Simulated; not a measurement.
O₃ (SMILES O=[O+][O-])

The calculation's input:

```
crystal:
  periodic: [false, false, false]
  atoms:
    - {symbol: O, position_ang: [0.848748, -0.535915, 0.409549]}
    - {symbol: O, position_ang: [-0.228908, -0.317631, -0.159447]}
    - {symbol: O, position_ang: [-0.619840, 0.853546, -0.250102]}
basis:
  gaussian: {orbitals: def2-TZVPP}
hamiltonian: {xc: pbe0, dispersion: d4}
output: {orbitals: {seedname: orbitals}}
```

Command:

```sh
dft run in.yaml --threads 2 --pin off --events-out ev --progress --plain --max-ram 32768MiB --backend cpu
```

Geometry: PBE0-D4/def2-TZVP.

Computed with RKS PBE0-D4/def2-TZVPP.

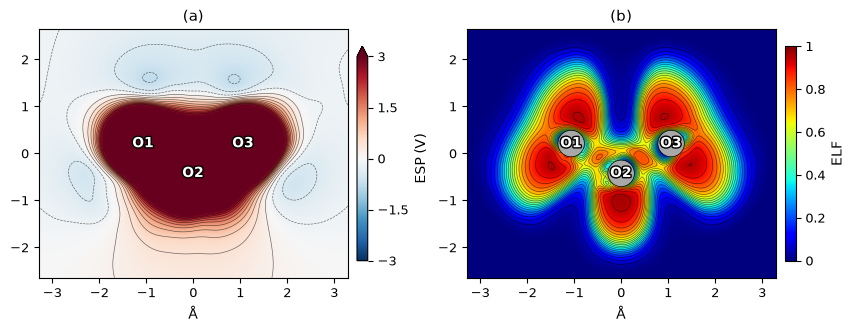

Figure 1. (a) molecular electrostatic potential; (b) electron localisation function on the molecular plane. Grey discs cover the atomic cores in the ELF map.

**What does the map show?**

Atoms in the plane: O. O–O (1.24 Å): the ELF peaks at about 0.80 between the atoms; a covalent bond. The ELF also peaks beside O2, O1 and O3, away from the bonds: lone-pair regions. In this plane, outside the dense part of the molecule, the potential is most negative (−0.7 V) near O1 and O3.

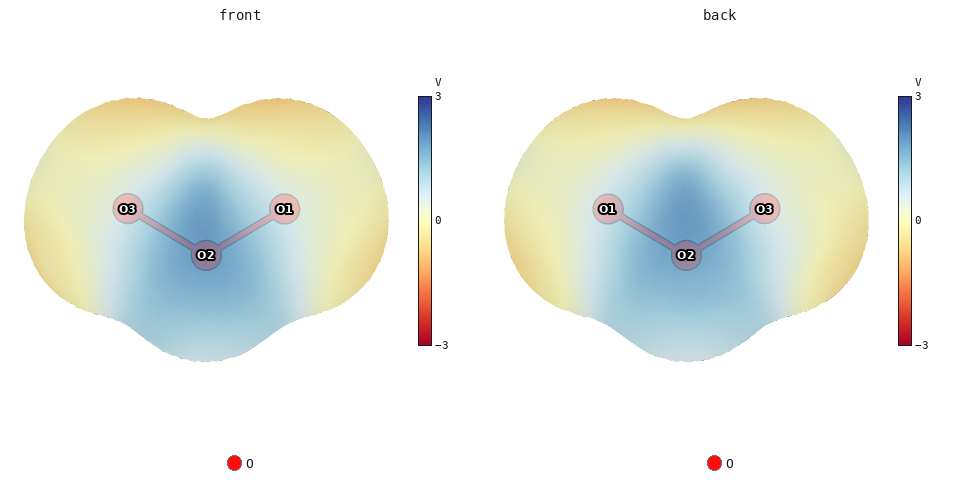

Figure 2. The molecular electrostatic potential painted on the density surface at 0.004 e/bohr³, seen from the front and from behind; the colour scale runs from red (negative) to blue (positive).

**Which sites attract a positive test charge, and which a negative one?**

A positive charge is drawn to the negative regions and a negative charge to the positive ones. The most negative region (about −0.7 V, or −16 kcal/mol for a unit charge) lies over O1 and O3, the most positive (about +2.0 V, or +46 kcal/mol for a unit charge) over O2.

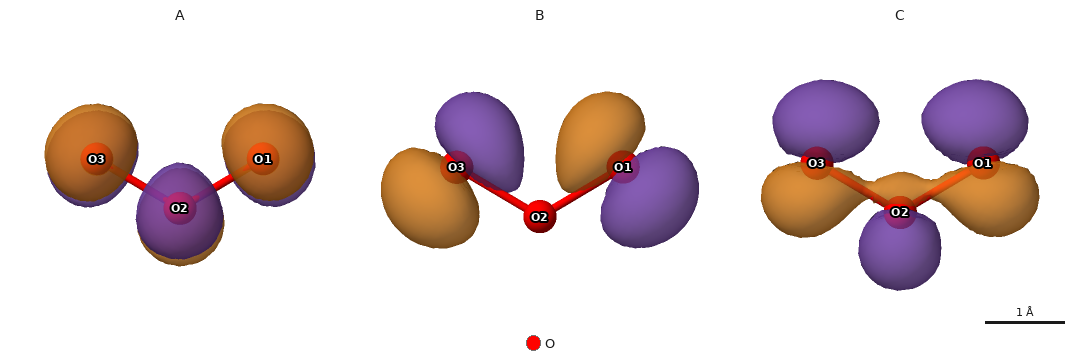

Figure 3. Three frontier orbitals at ±0.2 Å⁻³ᐟ² (orange and purple are the two phases), in no order.

**Which picture is the HOMO−1, the HOMO and the LUMO?**

B is the HOMO−1 (−10.02 eV). Its weight (Hirshfeld) is mainly on O1 (about 45 %), O3 (about 45 %) and O2 (about 5 %); it is symmetric in the molecular plane (an in-plane orbital: σ, lone-pair or in-plane π type). C is the HOMO (−9.66 eV). It lies mainly on O1 (about 40 %), O3 (about 40 %) and O2 (about 20 %); it is symmetric in the molecular plane (an in-plane orbital: σ, lone-pair or in-plane π type). A is the LUMO (−4.81 eV). By Hirshfeld shares it lies mainly on O2 (about 35 %), O1 (about 35 %) and O3 (about 35 %); it changes sign across the molecular plane (π type); π-antibonding (a node) across O1–O2 and O2–O3.

**What is the HOMO–LUMO gap?**

4.85 eV between the orbital energies.

A run of the PBE0-D4/def2-TZVPP single point behind this (3 atoms in its input) took 0.45 s of wall time on 2 threads (processor not recorded). The program was a development build.
